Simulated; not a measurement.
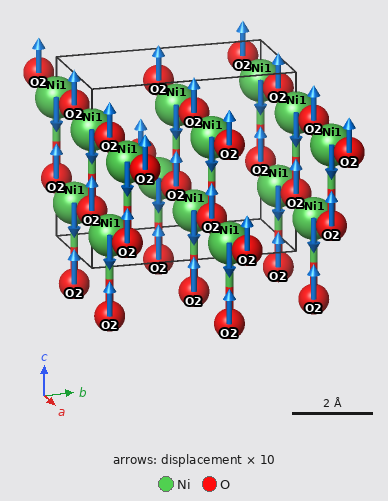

A relaxation of solid NiO (a generated structure, set up in Fmm2) (coarse preliminary run). The starting structure is drawn; blue arrows show the displacements (the part carried along by the change of the cell is left out), 10 times their true length.

A ball-and-stick model of the conventional cell (4 times the calculation's cell), repeated 2 × 1 × 1 with one cell outlined, seen slightly off an axis. Lengths and directions refer to the drawn axes.

Method: DFT PBE, scalar-relativistic, plane waves, PAW.

Input file:
```yaml
crystal:
  lattice:
    - [0.0, 2.698114, 2.35613136]
    - [1.55138092, 0.0, 2.35613136]
    - [1.55138092, 2.698114, 0.0]
  atoms:
    - { symbol: Ni, position: [0.77318334, 0.77318334, 0.22681666], spin: 2.0 }
    - { symbol: O, position: [0.322624, 0.322624, 0.677376] }
basis:
  ecutwfc: 420
kpoints:
  mp_grid: { grid: [8, 8, 8] }
hamiltonian:
  xc: pbe
scf:
  occupations: { method: gaussian, width: 0.1 }
  lower_state_search: "off"
output:
  forces: true
  stress: true
  eigenvalues: true
  populations: true
magnetization:
  spin_polarized: true
relax:
  adjacent_minimum: "off"
  f_tol: 0.04
  max_steps: 70
  cell: { stress_tol: 0.4 }
```

Launched with:
```bash
dft run input.yaml --threads 1 --pin off --max-ram 2560MiB --backend cpu --events-out ev --progress --plain --runs-dir out
```

What happened in the run?

The largest moves relative to the cell, 0.093 Å, are those of Ni1 and O2. Ni1 goes along −c. By element the largest moves are Ni 0.093 Å, O 0.093 Å. The volume changes by +34.0 %, with a 3.103 → 3.524 Å (+13.6 %), b 5.396 → 6.648 Å (+23.2 %), c 4.712 → 4.514 Å (−4.2 %). Among the contacts that change: Ni1–O2 2.123 → 1.849 Å, Ni1–O2 (another image) 1.569 → 1.809 Å. Bond angles that change, for instance: O2–Ni1–O2 162.9° → 153.9°, Ni1–O2–Ni1 162.9° → 153.9°, Ni1–O2–Ni1 98.5° → 103.0°. The space group stays Fmm2 (No. 42). After 18 accepted moves (23 points after the start) the energy has fallen by 734 meV per atom. The largest force component goes from 1.5 to 0.0011 eV/Å. The pressure goes from 70.80 to 0.06 GPa. The line search rejected the trial step at point 7 of the run. At 4 points the geometry stayed and the basis and grid were re-selected for the new cell (energy shift of 26.9 meV per atom at most each time). The program noted that the starting moments weren't kept. The run may lie on a higher electronic state than the lowest, so the end point isn't shown to be the ground-state structure.

The PBE cell relaxation behind this (2 atoms in its input) took 5.3 min (wall time) on one thread of Intel Xeon at 2.7 GHz, with a peak memory of 0.41 GiB. The host was shared, and the program was a development build.
